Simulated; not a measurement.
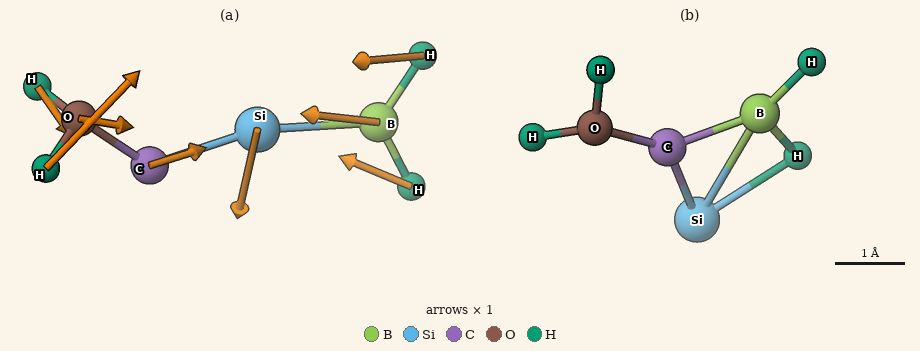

The structure of CH4BOSi (charge +1) before (left) and after (right) a relaxation, at one scale. The orange arrows give the displacements, at their true length.

A ball-and-stick model, seen at a tilt.

Method: RKS PBE0-D4/def2-TZVP.

The input:
```yaml
crystal:
  periodic: [false, false, false]
  atoms:
    - {symbol: B, position_ang: [-1.124090, 2.137240, -0.436980]}
    - {symbol: Si, position_ang: [-0.249020, 0.473080, -0.128770]}
    - {symbol: C, position_ang: [0.552790, -1.044270, -0.302430]}
    - {symbol: O, position_ang: [1.165850, -1.931310, 0.717130]}
    - {symbol: H, position_ang: [-1.299730, 2.506210, -1.533310]}
    - {symbol: H, position_ang: [-1.433960, 2.833860, 0.452660]}
    - {symbol: H, position_ang: [0.496920, -2.589340, 0.989430]}
    - {symbol: H, position_ang: [1.891250, -2.385470, 0.242270]}
basis:
  gaussian: {orbitals: def2-TZVP}
total_charge: 1
hamiltonian: {xc: pbe0, dispersion: d4}
relax: {f_tol: 0.005, max_steps: 200}
```

Command:
```bash
dft run in.yaml --threads 2 --pin off --events-out ev --progress --plain --max-ram 4352MiB
```

### Describe what moved and what it gained.

The largest move after the best rigid fit is that of H8, 2.01 Å. Largest moves by element: H 2.01 Å, Si 1.84 Å, B 1.38 Å, C 0.96 Å, O 0.87 Å. Among the contacts that change: B1–C3 3.599 → 1.436 Å, Si2–H5 2.685 → 1.770 Å, B1–Si2 1.905 → 2.221 Å, B1–H5 1.170 → 1.279 Å. New bonds form: B1–C3 (3.60 → 1.44 Å). Bond angles that change, for instance: B1–Si2–C3 164.9° → 40.2°, Si2–B1–H5 119.7° → 52.8°, Si2–B1–H6 121.2° → 163.9°. After 34 accepted moves (37 points after the start) the energy has fallen by 86.4 kcal/mol. The largest force component goes from 2.8 to 0.0049 eV/Å. The line search rejected the trial steps at points 31, 33, 34 of the run, counted from 0.

Timing: a run of the PBE0-D4/def2-TZVP relaxation behind this (8 atoms in its input) took 2.7 min on 2 threads of Intel Xeon Platinum 8259CL. The host was shared, so the time is rough. The program was a development build.
